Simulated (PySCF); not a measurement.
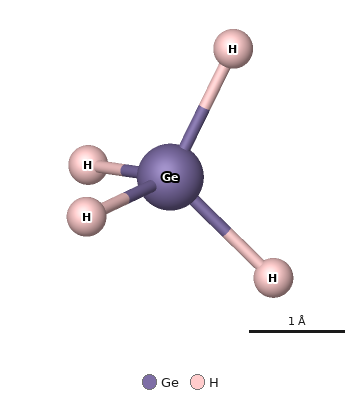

The structure (ball-and-stick view, seen at a tilt). Sticks mark near contacts. Bond lengths as drawn: Ge–H 1.53 Å.

Frequency calculation of GeH4

The run: frequency calculation of GeH4. Method and program: RKS PBE0-D4/def2-TZVP, density fitting (PySCF 2.14.0).

The geometry comes from this level: PBE0-D4/def2-TZVP.

**Input file**
```python
import json, numpy as np
from pyscf import gto, scf, dft, mp, cc
EV, BOHR = 27.211386245988, 0.529177210903
mol = gto.M(atom="""
Ge -1.433145 0.921312 -0.822265
H -0.901664 -0.479020 -1.156287
H -2.540580 1.298920 -1.815286
H -2.000988 0.926193 0.603199
H -0.289275 1.939392 -0.920296
""", basis="def2-tzvp", charge=0, spin=0, max_memory=8670, verbose=0)
def mean_field(mol, dm=None):
    mf = dft.RKS(mol, xc="pbe0").density_fit()
    mf.conv_tol = 1e-9; mf.grids.level = 4
    mf.kernel(dm0=dm)
    if not mf.converged: mf = mf.newton().run(mf.mo_coeff, mf.mo_occ)
    assert mf.converged
    return mf
def d4(mol):
    from pyscf.dispersion.dftd4 import DFTD4Dispersion
    real = gto.M(atom=[(mol.atom_pure_symbol(i), mol.atom_coord(i)) for i in range(5)], unit='B', charge=mol.charge, spin=None, basis='def2-svp', verbose=0)
    r = DFTD4Dispersion(real, xc="pbe0", atm=True).get_dispersion(grad=True); return r["energy"], r["gradient"]
def energy_and_gradient(mol, dm=None):
    mf = mean_field(mol, dm); e, g = d4(mol)
    return mf, (mf.e_tot + e) * EV, (mf.nuc_grad_method().kernel()[:5] + g) * EV / BOHR
out = {}
from pyscf.hessian import thermo
mf = mean_field(mol); n = mol.natm; h = mf.Hessian().kernel(); x0 = mol.atom_coords()
for i in range(n):
    for a in range(3):
        g = []
        for s in (1, -1):
            x = x0.copy(); x[i, a] += s * 0.005; g.append(d4(mol.set_geom_(x, unit='B', inplace=False))[1])
        h[i, :, a, :] += (g[0] - g[1]) / 0.01
for i in range(n): h[i, i] -= h[i].sum(0)  # translational sum rule: the analytic Hessian lacks the grid's response
w = thermo.harmonic_analysis(mol, h, imaginary_freq=False)['freq_wavenumber']; r = w[w > 0] * 1.239842e-4; T = [298.15, 498.15, 698.15, 898.15]
print("Vibrations: " + " ".join(f"{a:.2f}" for a in w) + f" cm⁻¹, zero-point energy {r.sum() / 2:.6f} eV")
A = [r.sum() / 2 + 8.617333e-5 * t * np.log(1 - np.exp(-r / 8.617333e-5 / t)).sum() for t in T]
out.update(energy=(mf.e_tot + d4(mol)[0]) * EV, converged=True, hessian=(h.transpose(0, 2, 1, 3).reshape(3 * n, -1) * EV / BOHR**2).round(5).tolist(), temperatures=T, free_energy=A)
out['s2'] = mf.spin_square()[0]; out['nelec'] = mol.nelec
print(f"Total energy {out['energy']:.6f} eV, <S^2> {out['s2']:.4f}")
json.dump(out, open("out.json", "w"), default=float)
```

Machine: 4 threads of Arm Neoverse V2, 23 GiB of memory available, shared host.

Command:
```bash
OMP_NUM_THREADS=4 python run.py
```

**The program's output**
```
Vibrations: 820.93 820.96 820.99 923.75 923.77 2167.18 2172.59 2173.02 2173.42 cm⁻¹, zero-point energy 0.805688 eV
Total energy -56575.730661 eV, <S^2> 0.0000
```

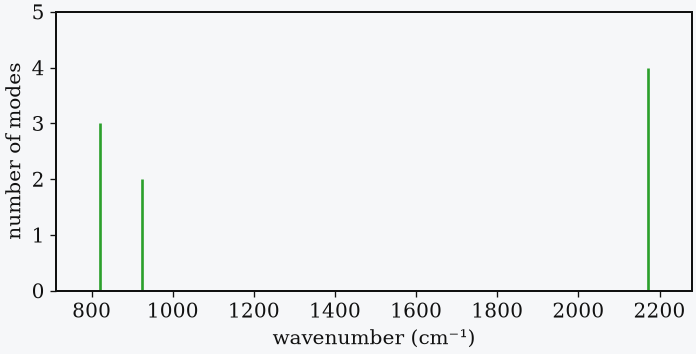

Harmonic vibrational wavenumbers from the force constants; neighbouring modes closer than 6 cm⁻¹ are counted in one stick. 9 modes from 821 to 2173 cm⁻¹, none imaginary.

**Key numbers**

```csv
quantity,value
outcome,converged
total energy,−56575.7307 eV
wall time,17 s (CPU time 56 s)
peak memory,1 GiB
```
